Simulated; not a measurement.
# Layer-resolved density of states of NbSi₂N₄ monolayer

The density of states of NbSi₂N₄ monolayer, projected onto the atoms of each layer (PBE-D3(BJ), 18 × 18 k-points in the plane). Symbols along the top name the layers, the dashed line is the Fermi level. The brightest or darkest 1 % of values share one colour.

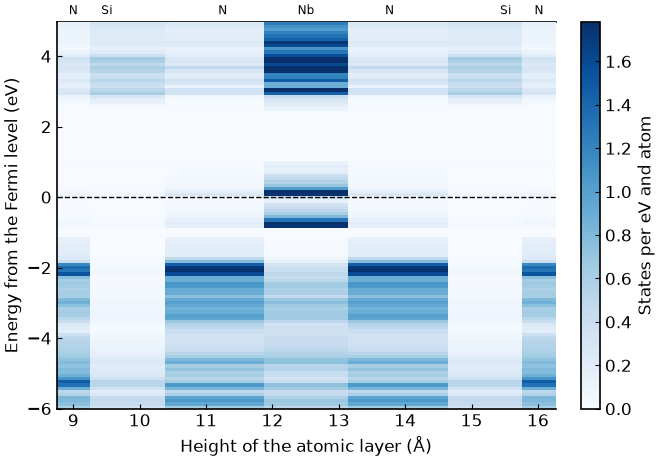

Within 1 eV of the Fermi level the Nb layer at 12.5 Å has the most states, 0.78 per eV and atom, and the Si layers at 9.5 and 15.5 Å the fewest, 0.01. Whether such a sheet can be made isn't tested here.

Unless a measurement is named, the values are calculated.

The run (SCF, bands and DOS, PBE-D3(BJ), spin-polarised, NbSi2N4, 7 atoms, k-mesh 18×18×1, cutoff 420 eV) took 35 s on 2 threads of Intel Xeon Platinum 8559C (Emerald Rapids), shared host.
